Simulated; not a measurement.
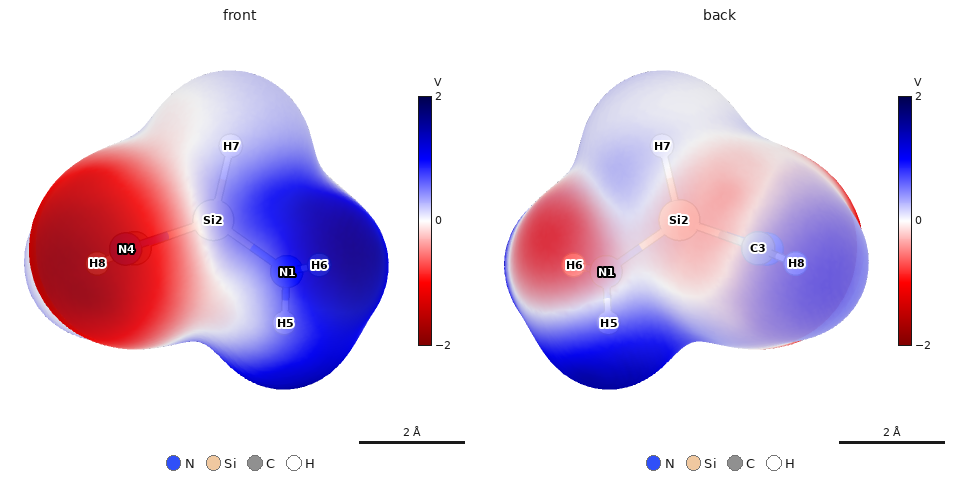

*CH$_{4}$N$_{2}$Si. The molecular electrostatic potential painted on the density surface at 0.001 e/bohr³, seen from the front and from behind; the colour scale runs from red (negative) to blue (positive).*

Computed with RKS PBE-D4/def2-SVP.

```xyz
8

N    -0.6107    1.3855   -0.1012
Si    0.4847    0.0989    0.2477
C     0.0277   -1.6318    0.1946
N     0.7319   -1.3488   -0.8584
H    -1.5430    1.1712   -0.4620
H    -0.2520    2.2557   -0.5023
H     1.6929    0.6149    0.9470
H    -0.4395   -2.6027    0.4788
```

Q: Where is the surface potential most negative and most positive?

A: The most negative region (about −1.7 V, or −39 kcal/mol for a unit charge) lies over N4, the most positive (about +1.5 V, or +35 kcal/mol for a unit charge) over H5 and H6. N4 is a likely acceptor of a hydrogen bond.

The PBE-D4/def2-SVP relaxation behind this (8 atoms in its input) took 81 s on one thread of Intel Xeon at 2.5 GHz (Skylake/Cascade Lake), with a peak memory of 0.13 GiB. The host was shared, and the program was a development build.
